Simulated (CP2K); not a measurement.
**AM1 run of CH2ClNSn (SMILES N#[C][SnH2][Cl])**

Aim: the energy difference between two shapes of CH2ClNSn at AM1, from 2 runs. Input form: an ASE script.

The results are computed with CP2K 2026.2.

2 further runs of the same task are left out: 2 set aside as unsound or not needed.

### Step 1. The molecule

CH2ClNSn: 6 atoms, total charge 0, spin state singlet. SMILES: `N#[C][SnH2][Cl]`. Geometry: relaxed at PBE0-D4/def2-TZVP.

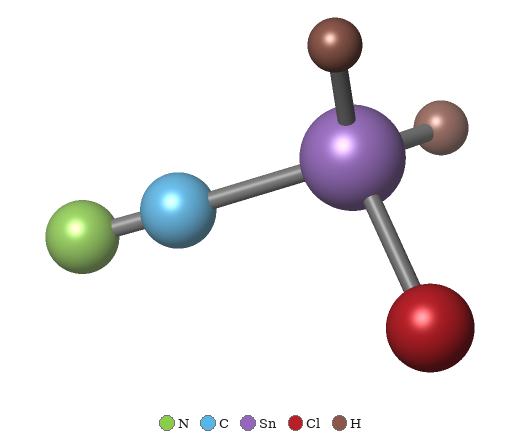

Viewed from a chosen angle; nitrogen green, carbon blue, tin purple, chlorine red, hydrogen brown.

### Step 2. Energy and forces at AM1

molecule.xyz

```xyz
6

N      1.805200    -1.621100     1.077500
C      1.044600    -0.886000     0.621300
Sn    -0.317700     0.495000    -0.198800
Cl    -1.934000    -0.791900    -1.235400
H      0.487900     1.396200    -1.382100
H     -1.044000     1.343700     1.071400
```

calc.py

```python
import numpy as np
from ase.io import read
from ase.calculators.cp2k import CP2K

atoms = read("molecule.xyz")
atoms.set_cell([15.7, 15.0, 14.5])
atoms.center()
inp = """
&FORCE_EVAL
    METHOD Quickstep
    &DFT
        CHARGE 0
        MULTIPLICITY 1
        &QS
            METHOD AM1
            EPS_DEFAULT 1.0E-10
            &SE
                &COULOMB
                    CUTOFF [angstrom] 50
                    RC_RANGE [angstrom] 0
                &END COULOMB
                &EXCHANGE
                    CUTOFF [angstrom] 50
                    RC_RANGE [angstrom] 0
                &END EXCHANGE
            &END SE
        &END QS
        &POISSON
            PERIODIC NONE
            POISSON_SOLVER ANALYTIC
        &END POISSON
        &SCF
            SCF_GUESS ATOMIC
            EPS_SCF 1.0E-07
            MAX_SCF 150
            ADDED_MOS 4
            &DIAGONALIZATION
                ALGORITHM STANDARD
            &END DIAGONALIZATION
            &MIXING
                METHOD DIRECT_P_MIXING
                ALPHA 0.4
            &END MIXING
        &END SCF
        &PRINT
            &MOMENTS
                PERIODIC F
                REFERENCE COM
                MAX_MOMENT 1
            &END MOMENTS
            &MO ON
                ENERGIES T
                OCCUPATION_NUMBERS T
                NDIGITS 6
                &EACH
                    QS_SCF 0
                &END EACH
                ADD_LAST NUMERIC
            &END MO
            &HIRSHFELD OFF
            &END HIRSHFELD
        &END PRINT
    &END DFT
    &SUBSYS
    &END SUBSYS
&END FORCE_EVAL
"""
cp2k = CP2K(command="cp2k.psmp -s", label="run", inp=inp, basis_set=None, basis_set_file=None, potential_file=None, pseudo_potential=None, xc=None, cutoff=None, max_scf=None, charge=None, uks=False,
            force_eval_method=None, print_level="LOW", poisson_solver=None, stress_tensor=False)
atoms.calc = cp2k
print("E / eV:", round(atoms.get_potential_energy(), 6))
forces = atoms.get_forces()
print(np.array2string(forces, precision=5, suppress_small=True))
print("largest force / (eV/A): %.4f" % np.linalg.norm(forces, axis=1).max())
```

Started as:

```console
OMP_NUM_THREADS=1 python calc.py
```

Output:

```text
E / eV: -819.301426
[[ 1.09615 -1.10578  0.65999]
 [-1.84686  1.91879 -1.11254]
 [ 0.59226  0.05202  0.37172]
 [ 0.1275   0.08346  0.08135]
 [-0.40744 -0.48878  0.67684]
 [ 0.4384  -0.45972 -0.67737]]
largest force / (eV/A): 2.8862
```

run.out, cut to the lines that bear on the results:

```text
CP2K| version string:                                       CP2K version 2026.2
[...]
 GLOBAL| Method name                                                        CP2K
[...]
 GLOBAL| Run type                                                   ENERGY_FORCE
[...]
 *** WARNING in qs_kind_types.F:2264 :: Information provided in the input ***
 *** file regarding BASIS for KIND <N> will be ignored!                   ***
 *** WARNING in qs_kind_types.F:2264 :: Information provided in the input ***
 *** file regarding BASIS for KIND <C> will be ignored!                   ***
 *** WARNING in qs_kind_types.F:2264 :: Information provided in the input ***
 *** file regarding BASIS for KIND <Sn> will be ignored!                  ***
 *** WARNING in qs_kind_types.F:2264 :: Information provided in the input ***
 *** file regarding BASIS for KIND <Cl> will be ignored!                  ***
 *** WARNING in qs_kind_types.F:2264 :: Information provided in the input ***
 *** file regarding BASIS for KIND <H> will be ignored!                   ***
[...]
                             - Atoms:                                          6
[...]
                             - Spherical basis functions:                     18
[...]
 Number of electrons:                                                         22
[...]
     1 P_Mix/Diag. 0.40E+00    0.0     0.70381153       -25.9610110026 -2.60E+01
[...]
    18 DIIS/Diag.  0.18E-07    0.0     0.00000006       -30.1087747248 -1.46E-13
  *** SCF run converged in    18 steps ***
  Core-core repulsion energy [eV]:                            938.08972070924801
  Core Hamiltonian energy [eV]:                             -1315.18225337277590
  Two-electron integral energy [eV]:                         -884.41778764894923
  Electronic energy [eV]:                                   -1757.39114719725035
  Total energy [eV]:                                         -819.30142648800256
  Atomic reference energy [eV]:                               820.12093669762021
  Heat of formation [kcal/mol]:                                18.89835588492982
[...]
 SE_DIPOLE| Moment [Debye]          0.51530219      -3.78365459       0.23744585
 SE_DIPOLE| Derivative [a.u.]       0.00000000       0.00000000       0.00000000
 ENERGY| Total FORCE_EVAL ( QS ) energy [hartree]            -30.108774724832685
[...]
```

Wall time 1.9 s (1 thread of Intel Xeon Platinum 8488C (Sapphire Rapids), shared host); peak memory 0.18 GiB.

### Step 3. The distorted shape, same level

molecule.xyz

```xyz
6

N      1.781916    -1.635832     1.090111
C      1.077941    -0.882263     0.608167
Sn    -0.354359     0.500844    -0.184607
Cl    -1.910943    -0.794458    -1.232557
H      0.493483     1.374004    -1.373061
H     -1.070804     1.329838     1.111092
```

calc.py

```python
import numpy as np
from ase.io import read
from ase.calculators.cp2k import CP2K

atoms = read("molecule.xyz")
atoms.set_cell([15.7, 15.0, 14.5])
atoms.center()
template = """
&FORCE_EVAL
   METHOD QS
   &DFT
      CHARGE 0
      MULTIPLICITY 1
      &QS
         METHOD AM1
         EPS_DEFAULT 1.0E-10
         &SE
            &COULOMB
               CUTOFF [angstrom] 50
               RC_RANGE [angstrom] 0
            &END COULOMB
            &EXCHANGE
               CUTOFF [angstrom] 50
               RC_RANGE [angstrom] 0
            &END EXCHANGE
         &END SE
      &END QS
      &POISSON
         PERIODIC NONE
         POISSON_SOLVER ANALYTIC
      &END POISSON
      &SCF
         SCF_GUESS ATOMIC
         EPS_SCF 1.0E-07
         MAX_SCF 150
         ADDED_MOS 4
         &DIAGONALIZATION
            ALGORITHM STANDARD
         &END DIAGONALIZATION
         &MIXING
            METHOD DIRECT_P_MIXING
            ALPHA 0.4
         &END MIXING
      &END SCF
      # extra output
      &PRINT
         &MOMENTS
            PERIODIC F
            REFERENCE COM
            MAX_MOMENT 1
         &END MOMENTS
         &MO ON
            ENERGIES T
            OCCUPATION_NUMBERS T
            NDIGITS 6
            &EACH
               QS_SCF 0
            &END EACH
            ADD_LAST NUMERIC
         &END MO
         &HIRSHFELD OFF
         &END HIRSHFELD
      &END PRINT
   &END DFT
   # structure
   &SUBSYS
   &END SUBSYS
&END FORCE_EVAL
"""
calculator = CP2K(command="cp2k.psmp -s", label="gas", inp=template, basis_set=None, basis_set_file=None, potential_file=None, pseudo_potential=None, xc=None, cutoff=None, max_scf=None, charge=None, uks=False,
            force_eval_method=None, print_level="LOW", poisson_solver=None, stress_tensor=False)
atoms.calc = calculator
print("E / eV:", round(atoms.get_potential_energy(), 6))
forces = atoms.get_forces()
print(np.array2string(forces, precision=5, suppress_small=True))
print("largest force / (eV/A): %.4f" % np.linalg.norm(forces, axis=1).max())
```

Started as:

```console
OMP_NUM_THREADS=1 python calc.py
```

Output:

```text
E / eV: -819.187453
[[ 2.43796 -2.46345  1.49324]
 [-3.6051   3.47773 -1.96701]
 [ 1.42285  0.04097  0.5554 ]
 [-0.18212 -0.15147 -0.08408]
 [-0.53395 -0.43049  0.74786]
 [ 0.46037 -0.47329 -0.74542]]
largest force / (eV/A): 5.3815
```

gas.out, cut to the lines that bear on the results:

```text
CP2K| version string:                                       CP2K version 2026.2
[...]
 GLOBAL| Method name                                                        CP2K
[...]
 GLOBAL| Run type                                                   ENERGY_FORCE
[...]
 *** WARNING in qs_kind_types.F:2264 :: Information provided in the input ***
 *** file regarding BASIS for KIND <N> will be ignored!                   ***
 *** WARNING in qs_kind_types.F:2264 :: Information provided in the input ***
 *** file regarding BASIS for KIND <C> will be ignored!                   ***
 *** WARNING in qs_kind_types.F:2264 :: Information provided in the input ***
 *** file regarding BASIS for KIND <Sn> will be ignored!                  ***
 *** WARNING in qs_kind_types.F:2264 :: Information provided in the input ***
 *** file regarding BASIS for KIND <Cl> will be ignored!                  ***
 *** WARNING in qs_kind_types.F:2264 :: Information provided in the input ***
 *** file regarding BASIS for KIND <H> will be ignored!                   ***
[...]
                             - Atoms:                                          6
[...]
                             - Spherical basis functions:                     18
[...]
 Number of electrons:                                                         22
[...]
     1 P_Mix/Diag. 0.40E+00    0.0     0.68770941       -25.9415751884 -2.59E+01
[...]
    20 DIIS/Diag.  0.25E-07    0.0     0.00000003       -30.1045862784  1.07E-14
  *** SCF run converged in    20 steps ***
  Core-core repulsion energy [eV]:                            940.46821782747793
  Core Hamiltonian energy [eV]:                             -1315.68005529155062
  Two-electron integral energy [eV]:                         -887.95123119879327
  Electronic energy [eV]:                                   -1759.65567089094702
  Total energy [eV]:                                         -819.18745306346932
  Atomic reference energy [eV]:                               820.12093669762021
  Heat of formation [kcal/mol]:                                21.52664570118164
[...]
 SE_DIPOLE| Moment [Debye]          0.90021955      -3.88292492       0.22774121
 SE_DIPOLE| Derivative [a.u.]       0.00000000       0.00000000       0.00000000
 ENERGY| Total FORCE_EVAL ( QS ) energy [hartree]            -30.104586278367261
[...]
```

Wall time 1.6 s (1 thread of Intel Xeon Platinum 8488C (Sapphire Rapids), shared host); peak memory 0.19 GiB.

### Step 4. What came out

Level: AM1.

```
                              quantity          value
             first shape: total energy   -30.10877 Eh
            first shape: dipole moment         3.83 D
              first shape: HOMO energy      -11.76 eV
              first shape: LUMO energy       -1.82 eV
            first shape: HOMO–LUMO gap        9.95 eV
        first shape: heat of formation  18.9 kcal/mol
         distorted shape: total energy   -30.10459 Eh
        distorted shape: dipole moment         3.99 D
          distorted shape: HOMO energy      -11.80 eV
          distorted shape: LUMO energy       -1.84 eV
        distorted shape: HOMO–LUMO gap        9.95 eV
    distorted shape: heat of formation  21.5 kcal/mol
energy change with the atoms displaced       0.114 eV
```

**Reading.** With the atoms displaced the energy rises by 0.11 eV (2.6 kcal/mol). The first shape isn't relaxed at this level, so the change isn't measured from a minimum.
